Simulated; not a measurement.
# Stack of 1T-CaBr2 under antimonene, upper layer turned by 180° in a perpendicular field, part 2 of 2

Wanted: the out-of-plane response of the stack of 1T-CaBr2 under antimonene, upper layer turned by 180°. A positive field points along +c.

Plane-wave DFT, PBE-D3(BJ), built-in PAW.

So far. Step 2 (Relaxing the slab): The lattice constant a goes from 4.195 to 4.136 Å.

## (3) Single point, field 0, start network

A sawtooth potential applies the field, turning back in the middle of the vacuum. With the dipole correction the typed value is the field outside the slab. The induced dipole is small, so the SCF threshold is tight.

The cell differs from the one that the last finished run ended in (c 46.574 → 26.064 Å).

The input, input.yaml:

```yaml
crystal:
  lattice:
    - [4.1356484521, 0.0, 0.0]
    - [-2.067824226, 3.5815766206, 0.0]
    - [0.0, 0.0, 26.0644843386]
  atoms:
    - { symbol: Br, position: [0.6666666667, 0.3333333333, 0.3452974509] }
    - { symbol: Ca, position: [0.0, 0.0, 0.407289282] }
    - { symbol: Br, position: [0.3333333333, 0.6666666667, 0.4690699338] }
    - { symbol: Sb, position: [0.6666666667, 0.3333333333, 0.5924909729] }
    - { symbol: Sb, position: [0.0, 0.0, 0.6547025491] }
kpoints:
  mp_grid: { grid: [12, 12, 1] }
  band_path:
    path: [[0, 0, 0], [0.5, 0, 0], [0.33333333, 0.33333333, 0], [0, 0, 0]]
    npoints: 16
hamiltonian:
  xc: pbe
  dispersion: d3bj
scf:
  occupations: { method: fermi_dirac, width: 0.02585 }
  convergence: { dr2_threshold: 1.0e-10 }
efield:
  axis: 3
  dipole_correction: true
  ramp_position: 0.97
  ramp_width: 0.06
  amplitude: 0
output:
  dos: { projected: true, e_range: [-6, 5] }
  write_potential: true
  write_density: true
  volumetric_format: npy
  elf: true
```

On the command line:

```bash
dft run input.yaml --threads 2 --pin off --max-ram 4096MiB --backend cpu --events-out ev --progress --plain --runs-dir out
```

Numbers of over 12 decimals in the logs are rounded to 6 here.

Log:

```text
[...]
Crystal: 5 atoms, lattice volume = 386.071 Å³
Basis set: ecut = 420 eV, 7431 PW (Γ)
Bands: 33, of which v1, the nominal top of the filled ones, is band 27 counted from 1 (26 counted from 0)
Symmetry: 6 space group operations
[...]
k-points: 19 of 144 (time reversal used)
[...]
SCF iter   1: F=—  HF=-20359.430384 eV  |F-HF|=—  |Δ(HF+E_count)|=         —  Δρ=8.73e-4  dr2=7.34e-2  ethr=1.77e-3  p=0.053 e·Å  D=2.48e-2 V/Å  ΔV_dip=-0.65 eV  dr2_dipole=3.01e-2  V_vac-E_F(+/−)=4.28/4.92 eV  ⟨swp⟩=16.5  Hψ=4388  notcnv=0
efield: sawtooth ramp at fractional position 0.9700 (set: `efield.ramp_position`, or a place that a band, a saddle search or an elastic batch's reference lends), width 0.0600; the density the first Hamiltonian is built on has a dipole p = 0.053 e·Å; the dipole correction subtracts the counter field D = 2.48e-2 V/Å, which shifts the + side's vacuum level by -0.65 eV against the − side's; the planar-averaged density in the ramp window peaks in size at 8.1e-6 e/Å³
[...]
SCF iter   2: F=—  HF=-20359.419786 eV  |F-HF|=—  |Δ(HF+E_count)|=   1.06e-2  Δρ=1.29e-3  dr2=4.06e-2  ethr=1.36e-4  p=-0.013 e·Å  D=-6.06e-3 V/Å  ΔV_dip=0.16 eV  dr2_dipole=2.08e-3  V_vac-E_F(+/−)=4.38/4.22 eV  ⟨swp⟩=3.3  Hψ=1091  notcnv=0  defer=32
[...]
SCF iter  11: F=-20359.413763 eV  HF=-20359.413763 eV  |F-HF|=1.82e-11  |Δ(HF+E_count)|=  2.11e-10  Δρ=5.05e-8  dr2=1.53e-11  ethr=1.00e-12  p=-0.016 e·Å  D=-7.73e-3 V/Å  ΔV_dip=0.20 eV  dr2_dipole=4.32e-13  V_vac-E_F(+/−)=4.23/4.02 eV  ⟨swp⟩=11.2  Hψ=2055  notcnv=0
SCF 1 converged in 11 iterations: F = -20359.413763 eV  dr2 = 1.53e-11
[...]
NSCF: frozen V_eff on 49 k-points
efield: sawtooth ramp at fractional position 0.9700 (kept from the solve that this one continues, or follows in the run), width 0.0600; the density the first Hamiltonian is built on has a dipole p = -0.016 e·Å; the dipole correction subtracts the counter field D = -7.73e-3 V/Å, which shifts the + side's vacuum level by +0.20 eV against the − side's; the planar-averaged density in the ramp window peaks in size at 4.7e-8 e/Å³
[...]
SCF converged after 11 iterations
Free energy (F): -20359.413763 eV
[...]
Internal energy: -20359.413763 eV  (E = F + TS)
E sigma→0 (E₀):  -20359.413763 eV
Fermi energy:    0.493054 eV
Dipole field:    D = -0.007733 V/Å  (p = -0.016499 e·Å, saw-weighted, corrected)
Work function:   Φ+ = 4.2263 eV   Φ− = 4.0247 eV
Levels:          The Fermi level and band energies are counted from a zero that moves with the ramp; work functions are not
[...]
--- Band table (eV; the first three rows and the last of 19) ---
  k-point 0: bands = [... 23 lower, -3.0540, -0.5359, -0.2001, -0.2001, 1.3951, 2.5551, 2.6000, 2.6000, ... 2 higher]
  k-point 1: bands = [... 23 lower, -3.0952, -0.8948, -0.5056, -0.3652, 1.8786, 2.4896, 2.5904, 2.7594, ... 2 higher]
  k-point 2: bands = [... 23 lower, -3.2036, -1.8993, -0.7332, -0.4885, 1.6385, 2.3906, 2.9878, 3.0237, ... 2 higher]
  k-point 18: bands = [... 23 lower, -3.7118, -3.4668, -1.9078, -1.9013, 1.4607, 2.9806, 3.1050, 3.1483, ... 2 higher]
```

Run time: 48 s. Hardware: 2 threads of AMD EPYC (Zen 3), shared host; peak memory 0.77 GiB.

In the SCF lines HF is the Harris–Foulkes energy and dr2 the Hartree energy of the density residual, in eV; the loop may stop once dr2 is under the threshold and the program's other checks hold. Hψ counts applications of the Hamiltonian.

This step gave:

* gap on the k-mesh: 1.417 eV
* dipole along the normal: -0.01650 e·Å
* gap along the path: 1.404 eV
* smallest direct gap along the path: 1.595 eV
* step between the vacuum levels: 0.2016 eV
* ionisation energy, upper face: 4.919 eV
* electron affinity, upper face: 3.516 eV
* ionisation energy, lower face: 4.718 eV
* gap, the smaller of path and mesh: 1.404 eV

Running mean over a fixed 2.8 Å (it still follows the layers) of the planar mean; the ramp of the sawtooth is left out. Electron's electrostatic potential energy less the Fermi level against z:

```
z (Å)  electron's electrostatic potential energy less the Fermi level (eV)
    4                                                                 4.02
    6                                                                 4.00
    8                                                               -0.537
   10                                                                -6.66
   12                                                                -4.94
   14                                                               0.0410
   16                                                                -4.95
   18                                                               -0.423
   20                                                                 4.12
   22                                                                 4.23
```

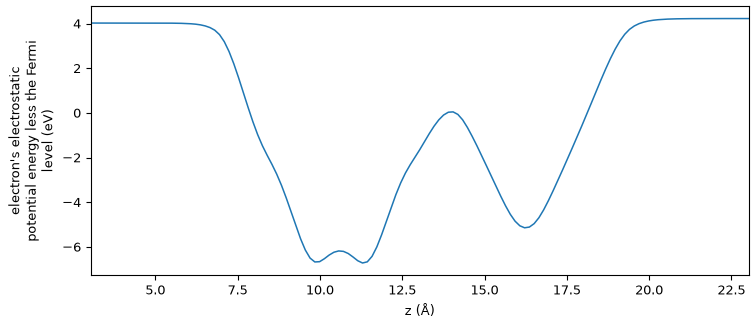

Electron's electrostatic potential energy less the Fermi level, plotted against z.

The density of states has structure finer than the step of the table below, so its rows give means over 0.5 eV, whole bins alone (the curve runs from -6 to 1.88 eV). Peaks (eV: height): -5.09: 22.4, -4.57: 13.4, -4.43: 18.1, -4.26: 16.7, -4.13: 10.4, -3.52: 14.1, -0.98: 8.94.

The density of states by energy, zero at the Fermi level of the run, which the smearing sets inside the gap; means over each step:

```
energy (eV)  density of states (states/eV a cell)
       -5.5                                  3.34
       -5.0                                  4.59
       -4.5                                  8.08
       -4.0                                  7.52
       -3.5                                  3.40
       -3.0                                  1.43
       -2.5                                  1.89
       -2.0                                  2.36
       -1.5                                  1.81
       -1.0                                  2.02
       -0.5                                0.0144
        0.0                                     0
        0.5                                0.0105
        1.0                                  1.84
        1.5                                  3.86
```

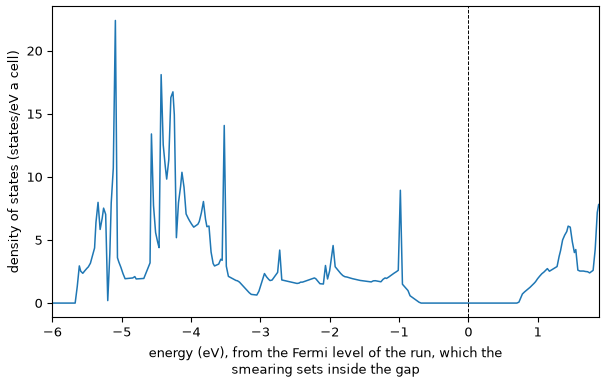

Density of states against energy.

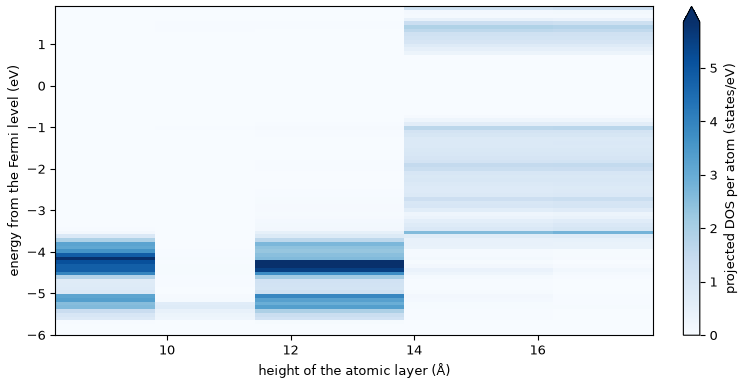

Projected DOS per atom over height of the atomic layer and energy from the Fermi level. Layers: Br Ca Br Sb Sb from below.

Electronic bands along the path, in eV, zero at the Fermi level of the run, which the smearing sets inside the gap:

```
point  band 24  band 25  band 26  band 27  band 28  band 29  band 30  band 31
    Γ    -3.55    -1.03    -0.69    -0.69     0.90     2.06     2.11     2.11
    M    -4.11    -3.50    -2.21    -2.01     0.98     1.32     1.83     2.87
    K    -4.20    -3.96    -2.40    -2.39     0.97     2.49     2.61     2.66
    Γ    -3.55    -1.03    -0.69    -0.69     0.90     2.06     2.11     2.11
```

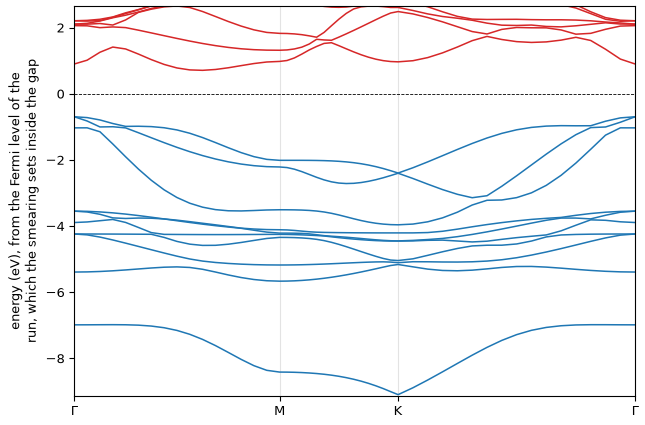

Electronic bands along the path; lines of filled and empty bands in two colours.

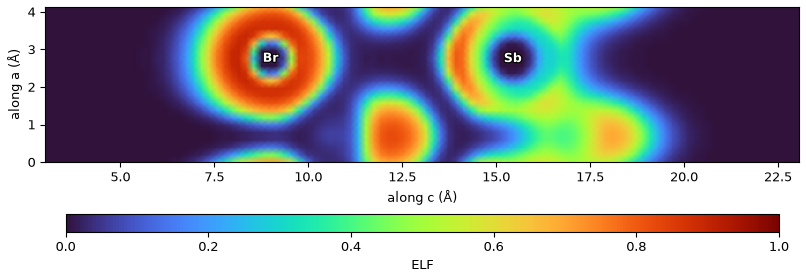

ELF in the ca plane at fractional y = 0.333, with atoms of Br and Sb within 0.2 Å of it. It is the smooth field of the valence electrons, not physical close to the nuclei. The far vacuum is left out of the map.

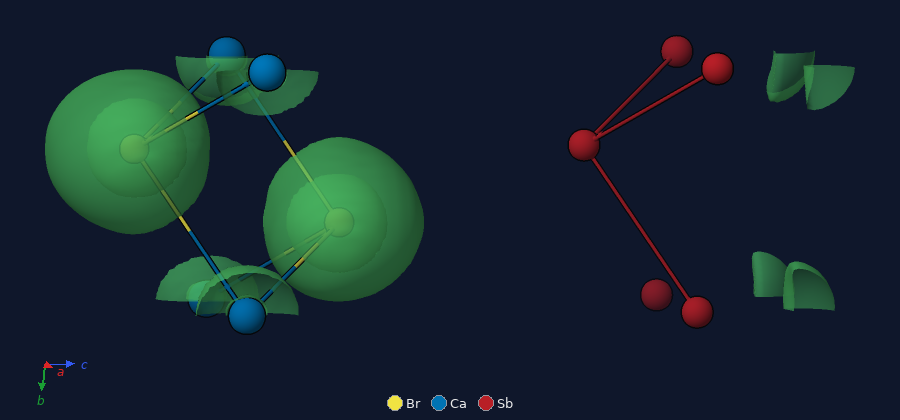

Surface of ELF = 0.82. Bonds to atoms that aren't drawn are left out.

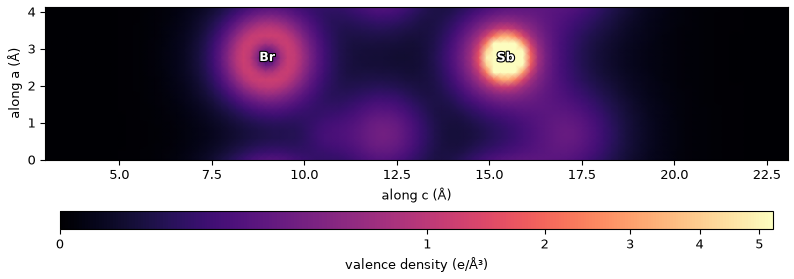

Valence density in the ca plane at fractional y = 0.333, with atoms of Br and Sb within 0.2 Å of it. It is the smooth field of the valence electrons, not physical close to the nuclei. The colour scale is stretched toward low values. The far vacuum is left out of the map.

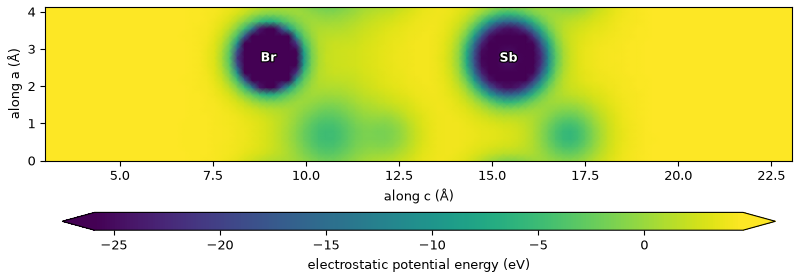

Electrostatic potential energy in the ca plane at fractional y = 0.333, with atoms of Br and Sb within 0.2 Å of it. With pseudopotentials it is smooth inside the atoms' cores, unlike the true potential. The far vacuum is left out of the map.

The gap is 1.40 eV, with the valence edge 4.92 eV and the conduction edge 3.52 eV under the upper vacuum level. Spin-orbit coupling, left out in this run, matters for the bands of elements this heavy.

## (4) Atoms held, field 0.1 V/Å

input.yaml, as its differences from that of step 3:

```diff
@@ -25,7 +25,6 @@
   dipole_correction: true
-  ramp_position: 0.97
-  ramp_width: 0.06
-  amplitude: 0
+  ramp_position: 0.9651
+  ramp_width: 0.0771
+  amplitude: 0.1
 output:
-  dos: { projected: true, e_range: [-6, 5] }
   write_potential: true
@@ -33,2 +32 @@
   volumetric_format: npy
-  elf: true
```

Log:

```text
[...]
Crystal: 5 atoms, lattice volume = 386.071 Å³
Basis set: ecut = 420 eV, 7431 PW (Γ)
Bands: 33, of which v1, the nominal top of the filled ones, is band 27 counted from 1 (26 counted from 0)
Symmetry: 6 space group operations
[...]
k-points: 19 of 144 (time reversal used)
[...]
k-point 0: bands = [... 23 lower, -3.1005, -0.4513, -0.1145, -0.1145, 1.4763, 2.4980, 2.6561, 2.6561, ... 2 higher]
  k-point 1: bands = [... 23 lower, -3.1419, -0.8078, -0.4226, -0.2796, 1.9592, 2.5293, 2.5731, 2.7356, ... 2 higher]
  k-point 2: bands = [... 23 lower, -3.2508, -1.8148, -0.6477, -0.4038, 1.7227, 2.3469, 2.9461, 2.9942, ... 2 higher]
  k-point 18: bands = [... 23 lower, -3.7853, -3.4092, -1.8211, -1.8181, 1.5442, 2.9590, 3.0667, 3.1050, ... 2 higher]
[key lines of the parts left out:]
SCF converged after 11 iterations
Free energy (F): -20359.415710 eV
Fermi energy:    0.577749 eV
Dipole field:    D = 0.025991 V/Å  (p = 0.055453 e·Å, saw-weighted, corrected)
```

Run time: 48 s. Hardware: 2 threads; peak memory 0.69 GiB.

The dipole is 0.0555 e·Å, 0.0720 e·Å from its value without field, and the gap 1.402 eV.

## (5) Single point, field -0.1 V/Å

input.yaml, as its differences from that of step 4:

```diff
@@ -27,3 +27,3 @@
   ramp_width: 0.0771
-  amplitude: 0.1
+  amplitude: -0.1
 output:
```

Log:

```text
[...]
Crystal: 5 atoms, lattice volume = 386.071 Å³
Basis set: ecut = 420 eV, 7431 PW (Γ)
Bands: 33, of which v1, the nominal top of the filled ones, is band 27 counted from 1 (26 counted from 0)
Symmetry: 6 space group operations
[...]
k-points: 19 of 144 (time reversal used)
[...]
k-point 0: bands = [... 23 lower, -3.0064, -0.6237, -0.2886, -0.2886, 1.3097, 2.5125, 2.5125, 2.6047, ... 2 higher]
  k-point 1: bands = [... 23 lower, -3.0473, -0.9849, -0.5914, -0.4537, 1.7929, 2.4110, 2.6301, 2.6736, ... 2 higher]
  k-point 2: bands = [... 23 lower, -3.1546, -1.9864, -0.8216, -0.5761, 1.5507, 2.4319, 2.9618, 2.9830, ... 2 higher]
  k-point 18: bands = [... 23 lower, -3.6393, -3.5176, -2.0003, -1.9841, 1.3741, 2.9889, 3.1337, 3.1897, ... 2 higher]
[key lines of the parts left out:]
SCF converged after 12 iterations
Free energy (F): -20359.419012 eV
Fermi energy:    0.405084 eV
Dipole field:    D = -0.041478 V/Å  (p = -0.088496 e·Å, saw-weighted, corrected)
```

Wall time 54 s (2 threads); peak memory 0.69 GiB.

The dipole is -0.0885 e·Å, -0.0720 e·Å from its value without field, and the gap 1.405 eV.

## (6) Response, atoms held

This step: plane-wave DFT, PBE-D3(BJ), built-in PAW; response to a field along the normal, atoms held.

The dipoles give the slope, and the difference of two potentials shows where the field is screened.

Numbers from this step:

```
equivalent conductor thickness p/(ε₀AE) : 8.793 Å
distance between the outer atoms        : 8.064 Å
```

Table of dipole of the cell by applied field:

```
applied field (V/Å)  dipole of the cell (e·Å)
            -0.1000                   -0.0885
             0.0000                   -0.0165
             0.1000                    0.0555
```

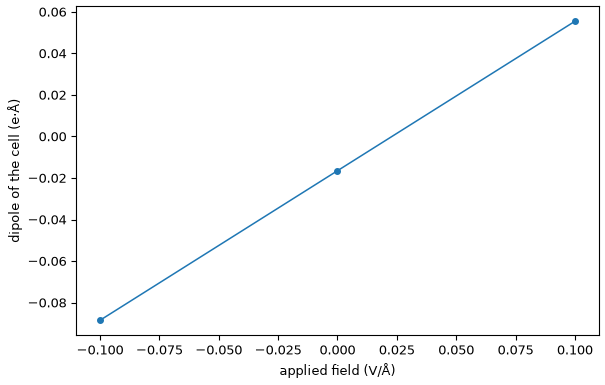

Dipole of the cell against applied field.

Local field over the applied field, running mean. From the potentials at -0.1 and 0.1 V/Å; running mean over 2.8 Å. Table of local field over applied field by z:

```
z (Å)  local field over applied field
    6                           0.973
    8                           0.546
   10                           0.239
   12                           0.252
   14                           0.317
   16                          0.0313
   18                           0.348
   20                           0.906
   22                           0.997
```

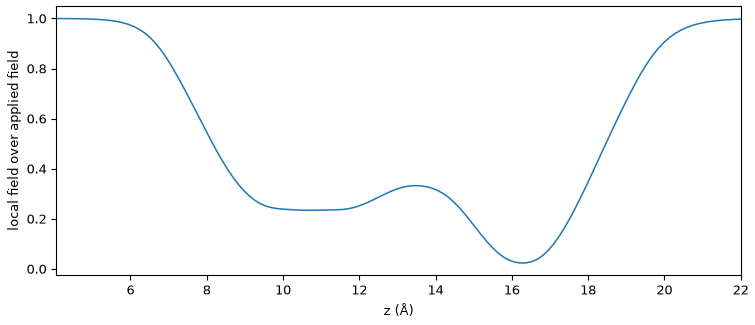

Local field over applied field, plotted against z.

The induced electron density oscillates, so the rows of the table below give means over windows of 1 Å about each position, cut where the curve ends. Its maxima inside the range that stand out by 2 % of the span (Å: e/Å³ per V/Å): 8.1: 0.00346, 11.3: 0.00137, 14.3: 0.00234. Its minima: 9.8: -0.00141, 13.0: -0.00225, 18.2: -0.00318.

Electrons, planar mean, per unit field. Induced electron density against z; means over each step:

```
z (Å)  induced electron density (e/Å³ per V/Å)
    5                                   9.6e-6
    6                                   1.1e-4
    7                                   9.6e-4
    8                                  0.00292
    9                                   6.6e-4
   10                                  -9.6e-4
   11                                   8.0e-4
   12                                  -3.3e-5
   13                                 -0.00171
   14                                  0.00125
   15                                  0.00144
   16                                   2.5e-4
   17                                  -7.6e-4
   18                                 -0.00240
   19                                 -0.00197
   20                                  -4.8e-4
   21                                  -8.3e-5
   22                                  -1.7e-5
```

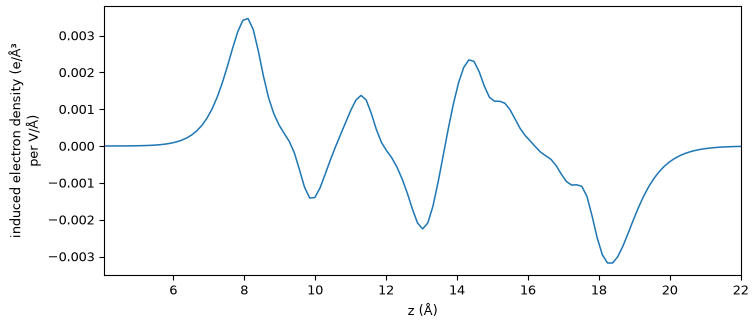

Induced electron density, plotted against z.

The smaller of the gaps on the path and on the k-mesh, counted as 0 under 0.03 eV. The gap stays at 1.40 eV for applied field from -0.1 to 0.1 V/Å.

By hand: between -0.1 and 0.1 V/Å the dipole changes by 0.1439 e·Å, a slope of 0.7197 e·Å²/V. A perfect conductor of thickness t has p = ε₀AEt, so t = 180.95 × 0.7197 / 14.812 = 8.79 Å (e/ε₀ = 180.95 V·Å, A in Å²).

The induced dipole is that of a conductor 8.79 Å thick.

## (7) Results

```yaml
gap_without_field: 1.40 eV
ionisation_energy_upper_face: 4.92 eV
electron_affinity_upper_face: 3.52 eV
step_between_the_vacuum_levels: 0.202 eV
equivalent_conductor_thickness_atoms_held: 8.79 Å
```

The induced dipole equals that of a perfect conductor 8.79 Å thick, while the outer atoms lie 8.06 Å apart; an out-of-plane ε follows only once a thickness t is chosen, by 1 − 1/ε = 8.79 Å / t. The two faces differ: the vacuum level above lies 0.20 eV higher than the one below. The gap stays within 0.01 eV of 1.40 eV over the fields run, up to 0.1 V/Å in size. Semilocal functionals give gaps that are too small, and excitons are not included. Spin-orbit coupling is left out, which matters for the bands of elements this heavy.

[Logs are printed without paths, hosts, clocks, repeated set-up lines and the standing remarks that a program may print on its own settings, such as how far it seeks lower states.]

[Hosts, paths, dates, database ids (printed as entryN), source tags and the programs' standing remarks are cut or masked in the printed files.]

[Maps of the electrostatic potential energy from the program leave out the sawtooth potential of an applied field or a dipole correction, so their vacuum need not be flat; planar profiles and work functions include it.]
